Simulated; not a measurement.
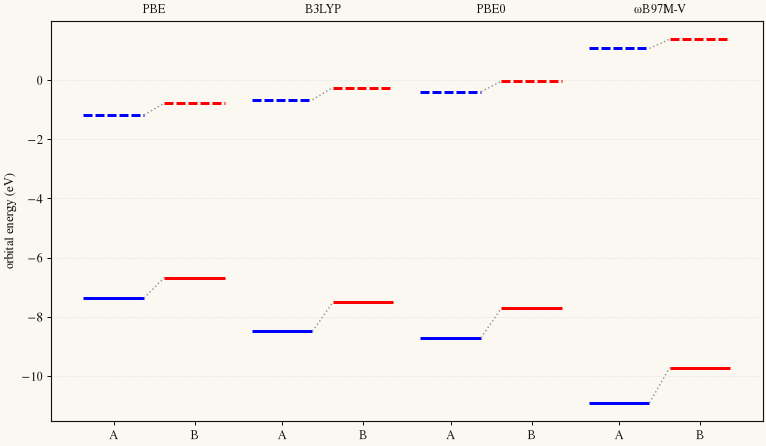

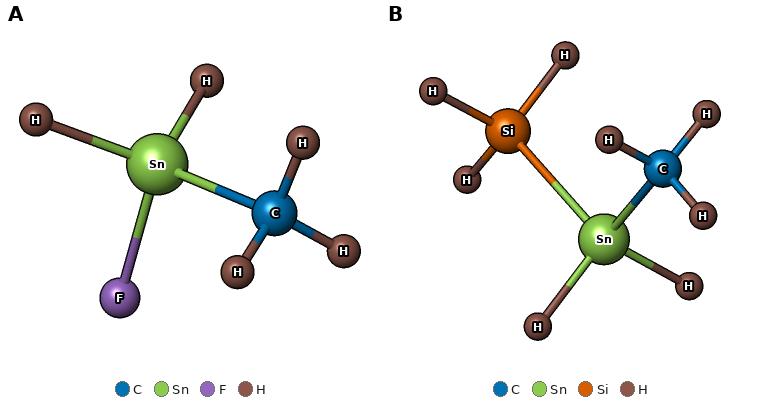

One change: A, CH₅FSn (SMILES [CH3][SnH2][F]), becomes B, CH₈SiSn (SMILES [CH3][SnH2][SiH3]). F on Sn is replaced by SiH₃. HOMO (solid) and LUMO (dashed) computed in def2-TZVPP at PBE0-D4/def2-TZVP geometries, both minima by their frequencies, gas phase. Empty levels above zero depend strongly on the basis.

What does the change do to HOMO and LUMO?

Answer. PBE: the HOMO rises by 0.69 eV, the LUMO rises by 0.40 eV, and the separation goes from 6.19 to 5.89 eV. B3LYP: the HOMO rises by 0.97 eV, the LUMO rises by 0.41 eV, and the separation goes from 7.82 to 7.26 eV. PBE0: the HOMO rises by 0.99 eV, the LUMO rises by 0.35 eV, and the separation goes from 8.31 to 7.67 eV. ωB97M-V: the HOMO rises by 1.19 eV, the LUMO rises by 0.31 eV, and the separation goes from 11.98 to 11.10 eV.

Do the functionals agree on the effect?

Answer. They agree on the direction for both levels; the HOMO shift lies between 0.69 and 1.19 eV and the LUMO shift between 0.31 and 0.41 eV, while the separations themselves differ by up to 5.8 eV between functionals.

Caveats: core potentials past krypton; spin-orbit coupling is left out, and with Sn it can shift these values.
